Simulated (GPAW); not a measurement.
# Screening of a field by 1T-PdS2 monolayer

Aim: the dipole that a field along the normal induces in 1T-PdS2 monolayer.

Calculated with GPAW 26.7.0; GPAW, PAW setups; layer in a repeated cell with vacuum, relaxation of atoms and in-plane cell, in the first sound run; inputs show where later runs differ.

### 1. Starting point

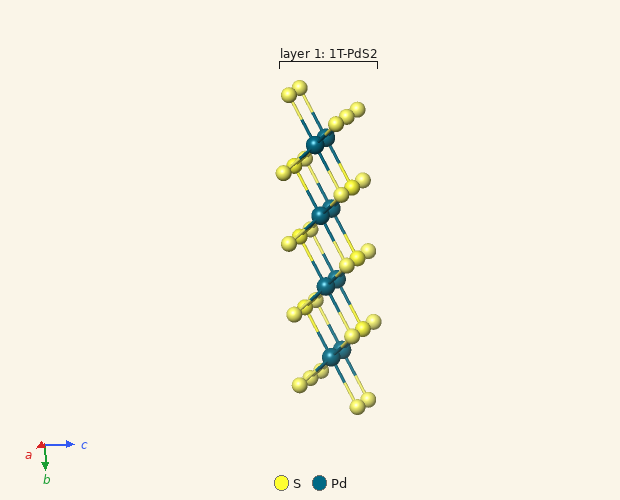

The cell as given, from the side, with the c axis across the page (sulfur yellow, palladium blue). 1×3×1 cells are drawn. Some periodic images of atoms are drawn too.

The cell holds 3 atoms: 2 S and 1 Pd. Cell: a = 3.550 Å, b = 3.550 Å, c = 20.178 Å, α = 90.0°, β = 90.0°, γ = 120.0°. Vacuum lies along c.

### 2. Relaxing the atoms

Forces are removed first; all later runs use this geometry.

Contents of run.py:

```python
import json
import numpy as np
from ase import Atoms
from ase.filters import FrechetCellFilter
from ase.optimize import BFGS
from gpaw import GPAW, PW

slab = Atoms(
    ['S', 'Pd', 'S'],
    positions=[
        [1.77500, 1.02480, 9.00000],
        [0.00000, 0.00000, 10.08913],
        [-0.00000, 2.04959, 11.17826]],
    cell=[[3.55, 0.0, 0.0], [-1.775, 3.07439, 0.0], [0.0, 0.0, 20.1783]],
    pbc=[True, True, True])

slab.calc = GPAW(mode=PW(600), xc='PBE', kpts={'size': (9, 9, 1), 'gamma': True},
                 occupations={'name': 'fermi-dirac', 'width': 0.05}, nbands='160%',
                 convergence={'density': 1e-05}, maxiter=200,
                 symmetry={'tolerance': 1e-3}, txt='slab.txt')
result = {}
# The in-plane cell is free; stress needs a cell that repeats along all three vectors
path = []
opt = BFGS(FrechetCellFilter(slab, mask=[1, 1, 0, 0, 0, 1]), maxstep=0.2)
opt.attach(lambda: path.append((slab.get_potential_energy(), slab.positions.tolist(), slab.get_forces().tolist())))
result['relaxed'] = bool(opt.run(fmax=0.02, steps=45))
result['path'] = path
result['cell'] = slab.cell.tolist()
print('in-plane lattice', slab.cell.cellpar().round(4)[[0, 1, 5]])
energy = slab.get_potential_energy()
fermi = slab.calc.get_fermi_level()
v = slab.calc.get_electrostatic_potential().mean((0, 1)) - fermi
n = slab.calc.get_pseudo_density().mean((0, 1))
L = slab.cell[2, 2]
z = np.arange(len(v)) * L / len(v)
low, high = slab.positions[:, 2].min(), slab.positions[:, 2].max()
below, above = np.interp([low - 6.8, high + 6.8], z, v)
slopes = [np.interp(x, z, np.gradient(v, z)) for x in (low - 6.8, high + 6.8)]
eps = np.array([[slab.calc.get_eigenvalues(k, s) for k in range(len(slab.calc.get_ibz_k_points()))]
                for s in range(slab.calc.get_number_of_spins())]) - fermi
top, bottom = eps[eps < 0].max(), eps[eps > 0].min()
dipole = slab.get_dipole_moment()[2]
print(f'energy {energy:.4f} eV, Fermi level {fermi:.4f} eV, dipole {dipole:.5f} e A')
print(f'potential 6.8 A off the faces, from the Fermi level: lower {below:.4f} eV, upper {above:.4f} eV')
print(f'slope of the potential there: lower {slopes[0]:.5f}, upper {slopes[1]:.5f} eV/A')
print(f'nearest levels on the mesh: {top:.4f} and {bottom:.4f} eV')
print('magnetic moment', round(slab.get_magnetic_moment(), 3))
result.update(energy=energy, fermi=fermi, dipole=dipole, below=below, above=above, slopes=slopes, edges=[top, bottom],
              z=z.tolist(), v=v.tolist(), n=n.tolist(), positions=slab.positions.tolist(),
              forces=slab.get_forces(apply_constraint=False).tolist(), moments=slab.get_magnetic_moments().tolist())
json.dump(result, open('result.json', 'w'))
```

Launch:

```console
OMP_NUM_THREADS=1 OPENBLAS_NUM_THREADS=1 python run.py
```

Output:

```text
Step          Energy          fmax
BFGS:    0      -12.289814        1.841008
BFGS:    1      -12.419352        1.309716
BFGS:    2      -12.540872        0.345193
BFGS:    3      -12.546834        0.240983
BFGS:    4      -12.551720        0.302644
BFGS:    5      -12.559879        0.312459
BFGS:    6      -12.567095        0.210748
BFGS:    7      -12.570273        0.069896
BFGS:    8      -12.570722        0.012256
in-plane lattice [  3.5537   3.5537 120.    ]
energy -12.5707 eV, Fermi level -2.7037 eV, dipole -0.00038 e A
potential 6.8 A off the faces, from the Fermi level: lower 5.7265 eV, upper 5.7277 eV
slope of the potential there: lower -0.00030, upper -0.00032 eV/A
nearest levels on the mesh: -0.6207 and 0.6066 eV
magnetic moment 0.0
```

Elapsed: 6.1 min, on 1 thread of Arm Neoverse V2, shared host; peak memory 0.4 GiB.

Numbers from this step:

| Property | Result |
| --- | --- |
| dipole along the normal | -3.75e-4 e·Å |
| levels nearest the Fermi level on the mesh | -0.6207, 0.6066 eV from the Fermi level |

The electrostatic potential energy of an electron (without an applied field's), less the Fermi level, planar mean by z:

```csv
z (Å),"electrostatic potential energy of an electron (without an applied field's), less the Fermi level, planar mean (eV)"
0,5.73
2,5.73
4,5.73
6,5.72
8,2.70
10,-13.6
12,0.565
14,5.72
16,5.73
18,5.73
20,5.73
```

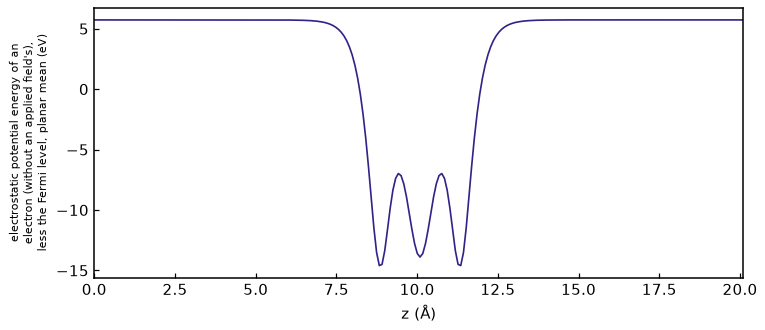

Electrostatic potential energy of an electron (without an applied field's), less the Fermi level, planar mean, plotted against z.

Pseudo valence density, planar mean against z:

```csv
z (Å),"pseudo valence density, planar mean (e/Å³)"
5,1.9e-5
6,3.5e-4
7,0.00736
8,0.150
9,0.403
10,1.61
11,0.472
12,0.223
13,0.0128
14,6.0e-4
15,3.2e-5
```

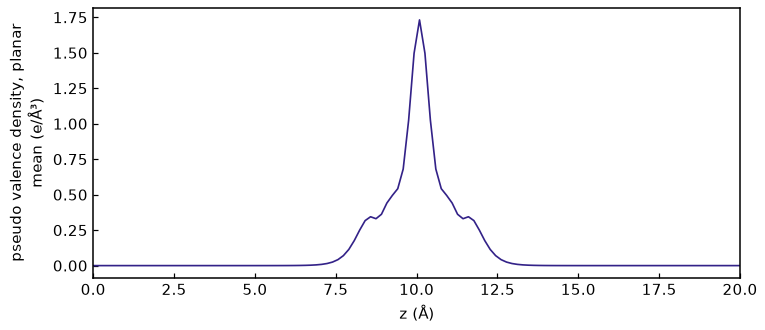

Pseudo valence density, planar mean against z.

The relaxation lowered the energy of the cell by 0.281 eV (energies extrapolated to zero smearing; the optimiser's log prints free energies). The largest force left on a free atom is 0.012 eV/Å.

### 3. Plane waves, PBE

The work function is the vacuum plateau of the electrostatic potential less the Fermi level; a dipole layer lets the two faces have plateaus of their own.

This step: GPAW, PAW setups; slab in vacuum (GPAW 26.7.0).

The cell differs from the one that the last finished run ended in (c 20.178 → 20.491 Å).

Changes to run.py since step 2:

```diff
@@ -3,4 +3,2 @@
 from ase import Atoms
-from ase.filters import FrechetCellFilter
-from ase.optimize import BFGS
 from gpaw import GPAW, PW
@@ -10,21 +8,14 @@
     positions=[
-        [1.77500, 1.02480, 9.00000],
-        [0.00000, 0.00000, 10.08913],
-        [-0.00000, 2.04959, 11.17826]],
-    cell=[[3.55, 0.0, 0.0], [-1.775, 3.07439, 0.0], [0.0, 0.0, 20.1783]],
-    pbc=[True, True, True])
+        [1.77683, 1.02586, 9.00000],
+        [-0.00000, -0.00000, 10.24574],
+        [-0.00000, 2.05171, 11.49148]],
+    cell=[[3.55367, 0.0, 0.0], [-1.77683, 3.07757, 0.0], [0.0, 0.0, 20.4915]],
+    pbc=[True, True, False])
 
-slab.calc = GPAW(mode=PW(600), xc='PBE', kpts={'size': (9, 9, 1), 'gamma': True},
+slab.calc = GPAW(mode=PW(400), xc='PBE', kpts={'size': (9, 9, 1), 'gamma': True},
                  occupations={'name': 'fermi-dirac', 'width': 0.05}, nbands='160%',
                  convergence={'density': 1e-05}, maxiter=200,
+                 poissonsolver={'dipolelayer': 'xy'},
                  symmetry={'tolerance': 1e-3}, txt='slab.txt')
 result = {}
-# The in-plane cell is free; stress needs a cell that repeats along all three vectors
-path = []
-opt = BFGS(FrechetCellFilter(slab, mask=[1, 1, 0, 0, 0, 1]), maxstep=0.2)
-opt.attach(lambda: path.append((slab.get_potential_energy(), slab.positions.tolist(), slab.get_forces().tolist())))
-result['relaxed'] = bool(opt.run(fmax=0.02, steps=45))
-result['path'] = path
-result['cell'] = slab.cell.tolist()
-print('in-plane lattice', slab.cell.cellpar().round(4)[[0, 1, 5]])
 energy = slab.get_potential_energy()
```

Output:

```text
energy -12.5065 eV, Fermi level -2.7507 eV, dipole -0.00017 e A
potential 6.8 A off the faces, from the Fermi level: lower 5.7271 eV, upper 5.7302 eV
slope of the potential there: lower -0.00003, upper 0.00003 eV/A
nearest levels on the mesh: -0.6218 and 0.6075 eV
magnetic moment 0.0
```

The job ended after 29 s (1 thread; peak memory 0.2 GiB).

This step gave:

```yaml
dipole_along_the_normal: -1.68e-4 e·Å
levels_nearest_the_fermi_level_on_the_mesh: -0.6218, 0.6075 eV from the Fermi level
upper_work_function: 5.730 eV
lower_work_function: 5.727 eV
upper_ionisation_energy: 6.352 eV
```

Table of electrostatic potential energy of an electron (without an applied field's), less the Fermi level, planar mean by z:

```csv
z (Å),"electrostatic potential energy of an electron (without an applied field's), less the Fermi level, planar mean (eV)"
0,5.73
2,5.73
4,5.73
6,5.72
8,3.86
10,-11.7
12,-2.38
14,5.71
16,5.73
18,5.73
20,5.73
```

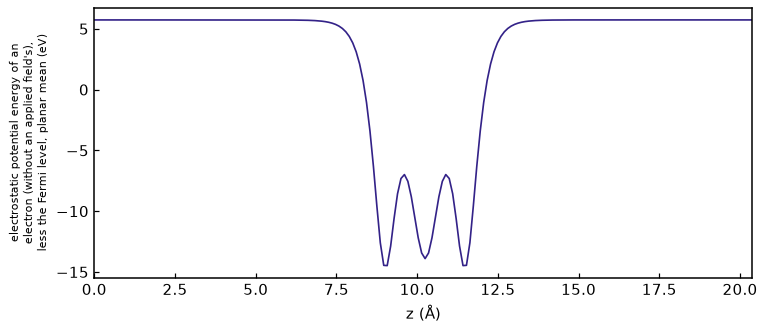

Electrostatic potential energy of an electron (without an applied field's), less the Fermi level, planar mean, plotted against z.

The pseudo valence density, planar mean by z:

```csv
z (Å),"pseudo valence density, planar mean (e/Å³)"
5,1.3e-5
6,2.2e-4
7,0.00454
8,0.100
9,0.346
10,1.29
11,0.522
12,0.289
13,0.0209
14,9.9e-4
15,5.1e-5
```

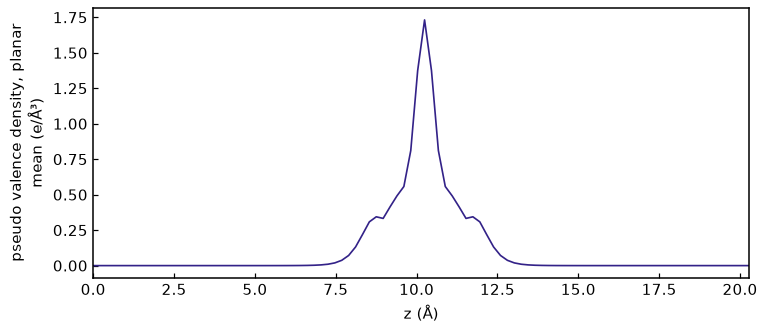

Pseudo valence density, planar mean against z.

The layer is gapped, so the Fermi level lies somewhere inside the gap, set by smearing and numerics, and these work functions are no property of the material; the band edges below the vacuum level are. The potential is flat to 3.0e-5 eV/Å where it is read, so the vacuum is wide enough.

### 4. In a field

A uniform field along the normal polarises the slab; the atoms stay fixed, so this is the electronic response alone.

Changes to run.py since step 3:

```diff
@@ -4,2 +4,3 @@
 from gpaw import GPAW, PW
+from gpaw.external import ConstantElectricField
 
@@ -18,2 +19,3 @@
                  poissonsolver={'dipolelayer': 'xy'},
+                 external=ConstantElectricField(-0.2, [0, 0, 1]),
                  symmetry={'tolerance': 1e-3}, txt='slab.txt')
```

Output:

```text
energy -12.5120 eV, Fermi level -2.7525 eV, dipole -0.05452 e A
potential 6.8 A off the faces, from the Fermi level: lower 5.2801 eV, upper 6.1821 eV
slope of the potential there: lower -0.00002, upper 0.00003 eV/A
nearest levels on the mesh: -0.6219 and 0.6074 eV
magnetic moment 0.0
```

Elapsed: 2 min, on 1 thread; peak memory 0.27 GiB.

This step gave:

- dipole along the normal: -0.05452 e·Å
- levels nearest the Fermi level on the mesh: -0.6219, 0.6074 eV from the Fermi level
- potential below the slab, the applied field's own ramp left out: 5.280 eV from the Fermi level
- potential above the slab, the applied field's own ramp left out: 6.182 eV from the Fermi level

Table of electrostatic potential energy of an electron (without an applied field's), less the Fermi level, planar mean by z:

```csv
z (Å),"electrostatic potential energy of an electron (without an applied field's), less the Fermi level, planar mean (eV)"
0,5.73
1,5.28
2,5.28
3,5.28
4,5.28
5,5.28
6,5.28
7,5.20
8,3.47
9,-14.7
10,-11.7
11,-7.25
12,-2.05
13,5.77
14,6.16
15,6.18
16,6.18
17,6.18
18,6.18
19,6.18
20,6.18
```

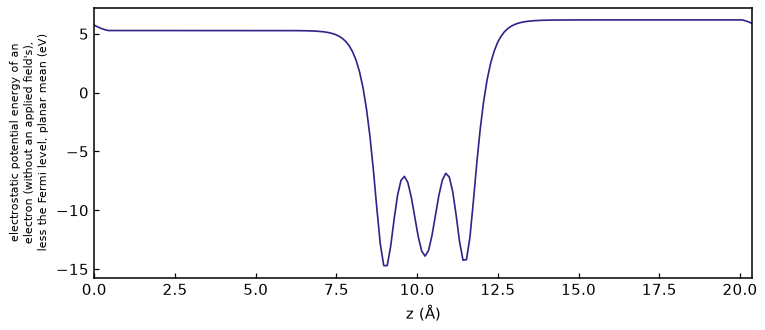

Electrostatic potential energy of an electron (without an applied field's), less the Fermi level, planar mean, plotted against z.

The dipole is now -0.0545 e Å, against -1.7e-4 in the run without a field.

### 5. Field on

Changes to run.py since step 4:

```diff
@@ -19,3 +19,3 @@
                  poissonsolver={'dipolelayer': 'xy'},
-                 external=ConstantElectricField(-0.2, [0, 0, 1]),
+                 external=ConstantElectricField(-0.1, [0, 0, 1]),
                  symmetry={'tolerance': 1e-3}, txt='slab.txt')
```

Output:

```text
energy -12.5079 eV, Fermi level -2.7511 eV, dipole -0.02725 e A
potential 6.8 A off the faces, from the Fermi level: lower 5.5037 eV, upper 5.9547 eV
slope of the potential there: lower -0.00003, upper 0.00003 eV/A
nearest levels on the mesh: -0.6218 and 0.6075 eV
magnetic moment 0.0
```

It took 2 min on 1 thread; peak memory 0.27 GiB.

Numbers from this step:

```
dipole along the normal                                         : -0.02725 e·Å
levels nearest the Fermi level on the mesh                      : -0.6218, 0.6075 eV from the Fermi level
potential below the slab, the applied field's own ramp left out : 5.504 eV from the Fermi level
potential above the slab, the applied field's own ramp left out : 5.955 eV from the Fermi level
```

Table of electrostatic potential energy of an electron (without an applied field's), less the Fermi level, planar mean by z:

```csv
z (Å),"electrostatic potential energy of an electron (without an applied field's), less the Fermi level, planar mean (eV)"
0,5.73
2,5.50
4,5.50
6,5.50
8,3.67
10,-11.7
12,-2.22
14,5.93
16,5.95
18,5.95
20,5.95
```

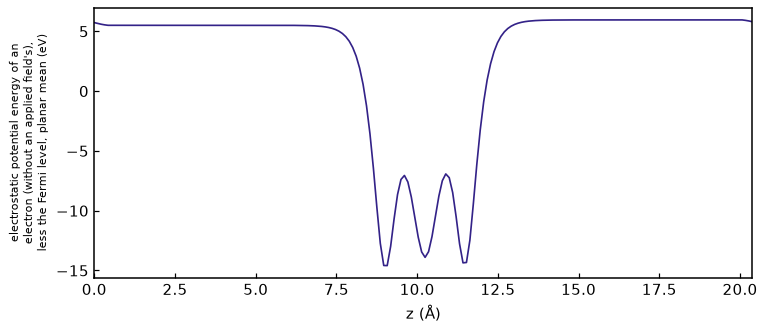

Electrostatic potential energy of an electron (without an applied field's), less the Fermi level, planar mean against z.

The dipole is now -0.0273 e Å, against -1.7e-4 in the run without a field.

### 6. In a field

Changes to run.py since step 5:

```diff
@@ -19,3 +19,3 @@
                  poissonsolver={'dipolelayer': 'xy'},
-                 external=ConstantElectricField(-0.1, [0, 0, 1]),
+                 external=ConstantElectricField(-0.05, [0, 0, 1]),
                  symmetry={'tolerance': 1e-3}, txt='slab.txt')
```

Output:

```text
energy -12.5068 eV, Fermi level -2.7508 eV, dipole -0.01363 e A
potential 6.8 A off the faces, from the Fermi level: lower 5.6160 eV, upper 5.8415 eV
slope of the potential there: lower -0.00003, upper 0.00003 eV/A
nearest levels on the mesh: -0.6218 and 0.6075 eV
magnetic moment 0.0
```

It took 1.9 min on 1 thread; peak memory 0.27 GiB.

Table of electrostatic potential energy of an electron (without an applied field's), less the Fermi level, planar mean by z:

```csv
z (Å),"electrostatic potential energy of an electron (without an applied field's), less the Fermi level, planar mean (eV)"
0,5.73
2,5.62
4,5.62
6,5.61
8,3.77
10,-11.7
12,-2.30
14,5.82
16,5.84
18,5.84
20,5.84
```

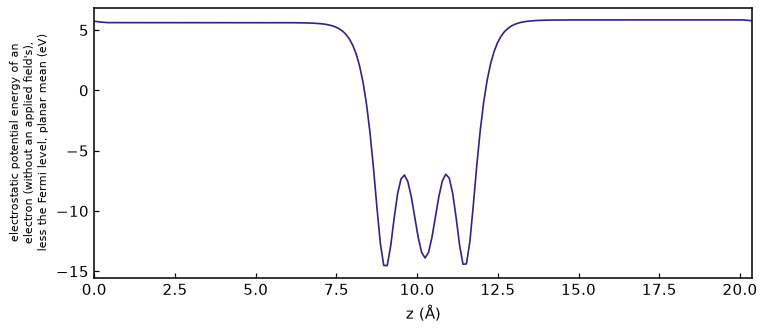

Electrostatic potential energy of an electron (without an applied field's), less the Fermi level, planar mean, plotted against z.

### 7. Field on

Changes to run.py since step 6:

```diff
@@ -19,3 +19,3 @@
                  poissonsolver={'dipolelayer': 'xy'},
-                 external=ConstantElectricField(-0.05, [0, 0, 1]),
+                 external=ConstantElectricField(0.05, [0, 0, 1]),
                  symmetry={'tolerance': 1e-3}, txt='slab.txt')
```

Output:

```text
energy -12.5068 eV, Fermi level -2.7508 eV, dipole 0.01363 e A
potential 6.8 A off the faces, from the Fermi level: lower 5.8415 eV, upper 5.6160 eV
slope of the potential there: lower -0.00003, upper 0.00003 eV/A
nearest levels on the mesh: -0.6218 and 0.6075 eV
magnetic moment 0.0
```

Wall time 2 min (1 thread); peak memory 0.27 GiB.

The electrostatic potential energy of an electron (without an applied field's), less the Fermi level, planar mean by z:

```csv
z (Å),"electrostatic potential energy of an electron (without an applied field's), less the Fermi level, planar mean (eV)"
0,5.73
2,5.84
4,5.84
6,5.84
8,3.96
10,-11.7
12,-2.47
14,5.60
16,5.62
18,5.62
20,5.62
```

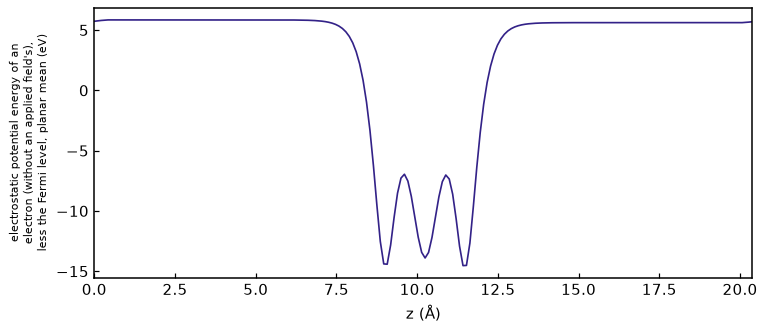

Electrostatic potential energy of an electron (without an applied field's), less the Fermi level, planar mean, plotted against z.

### 8. Field on

Changes to run.py since step 7:

```diff
@@ -19,3 +19,3 @@
                  poissonsolver={'dipolelayer': 'xy'},
-                 external=ConstantElectricField(0.05, [0, 0, 1]),
+                 external=ConstantElectricField(0.1, [0, 0, 1]),
                  symmetry={'tolerance': 1e-3}, txt='slab.txt')
```

Output:

```text
energy -12.5079 eV, Fermi level -2.7511 eV, dipole 0.02725 e A
potential 6.8 A off the faces, from the Fermi level: lower 5.9547 eV, upper 5.5037 eV
slope of the potential there: lower -0.00003, upper 0.00003 eV/A
nearest levels on the mesh: -0.6218 and 0.6075 eV
magnetic moment 0.0
```

The job ended after 2 min (1 thread; peak memory 0.27 GiB).

The dipole is now 0.0273 e Å, against -1.7e-4 in the run without a field.

### 9. Field on

Changes to run.py since step 8:

```diff
@@ -19,3 +19,3 @@
                  poissonsolver={'dipolelayer': 'xy'},
-                 external=ConstantElectricField(0.1, [0, 0, 1]),
+                 external=ConstantElectricField(0.2, [0, 0, 1]),
                  symmetry={'tolerance': 1e-3}, txt='slab.txt')
```

Output:

```text
energy -12.5120 eV, Fermi level -2.7525 eV, dipole 0.05452 e A
potential 6.8 A off the faces, from the Fermi level: lower 6.1821 eV, upper 5.2801 eV
slope of the potential there: lower -0.00003, upper 0.00002 eV/A
nearest levels on the mesh: -0.6219 and 0.6074 eV
magnetic moment 0.0
```

Wall time 2 min (1 thread); peak memory 0.27 GiB.

The electrostatic potential energy of an electron (without an applied field's), less the Fermi level, planar mean by z:

```csv
z (Å),"electrostatic potential energy of an electron (without an applied field's), less the Fermi level, planar mean (eV)"
0,5.73
1,6.18
2,6.18
3,6.18
4,6.18
5,6.18
6,6.18
7,6.08
8,4.26
9,-14.2
10,-11.6
11,-7.55
12,-2.71
13,4.91
14,5.26
15,5.28
16,5.28
17,5.28
18,5.28
19,5.28
20,5.28
```

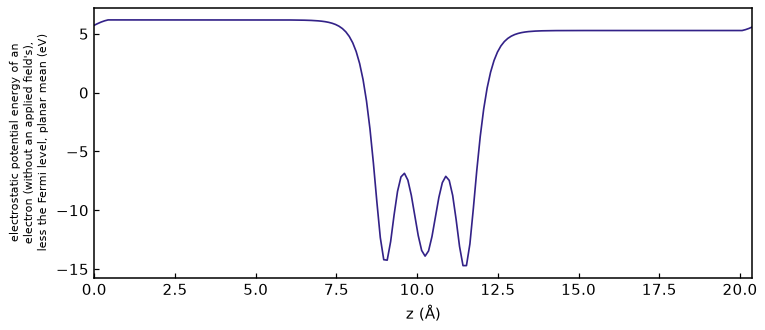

Electrostatic potential energy of an electron (without an applied field's), less the Fermi level, planar mean, plotted against z.

The dipole is now 0.0545 e Å, against -1.7e-4 in the run without a field.

[end of part 1 of 2]

[Logs are printed without paths, hosts, clocks, repeated set-up lines and the standing remarks that a program may print on its own settings, such as how far it seeks lower states.]

[Hosts, paths, dates, database ids (printed as entryN), source tags and the programs' standing remarks are cut or masked in the printed files.]
